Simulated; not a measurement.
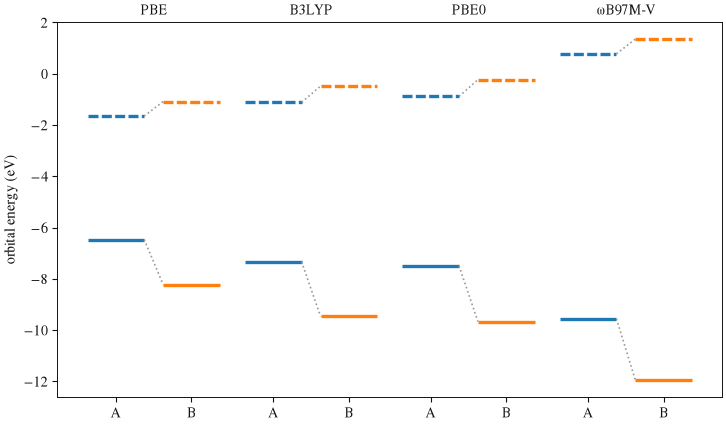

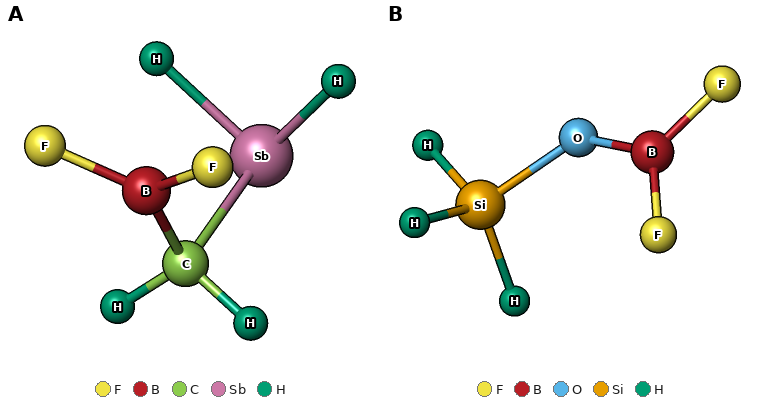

One change: A, CH₄BF₂Sb (SMILES FB(F)[CH2][SbH2]), becomes B, BSiH₃OF₂ (SMILES FB(F)O[SiH3]). CH₄Sb (bound through C) on B is replaced by SiH₃O (bound through O). HOMO (solid) and LUMO (dashed) computed in def2-TZVPP at PBE0-D4/def2-TZVP geometries, both minima by their frequencies, gas phase. Empty levels above zero depend strongly on the basis.

What does the change do to HOMO and LUMO?

Answer. PBE: the HOMO falls by 1.75 eV, the LUMO rises by 0.57 eV, and the separation goes from 4.82 to 7.14 eV. B3LYP: the HOMO falls by 2.13 eV, the LUMO rises by 0.63 eV, and the separation goes from 6.22 to 8.98 eV. PBE0: the HOMO falls by 2.17 eV, the LUMO rises by 0.65 eV, and the separation goes from 6.61 to 9.44 eV. ωB97M-V: the HOMO falls by 2.40 eV, the LUMO rises by 0.58 eV, and the separation goes from 10.34 to 13.31 eV.

Do the functionals agree on the effect?

Answer. They agree on the direction for both levels; the HOMO shift lies between −2.40 and −1.75 eV and the LUMO shift between 0.57 and 0.65 eV, while the separations themselves differ by up to 6.2 eV between functionals.

Note: core potentials past krypton; spin-orbit coupling is left out, and with Sb it can shift these values; one conformer of each flexible molecule.
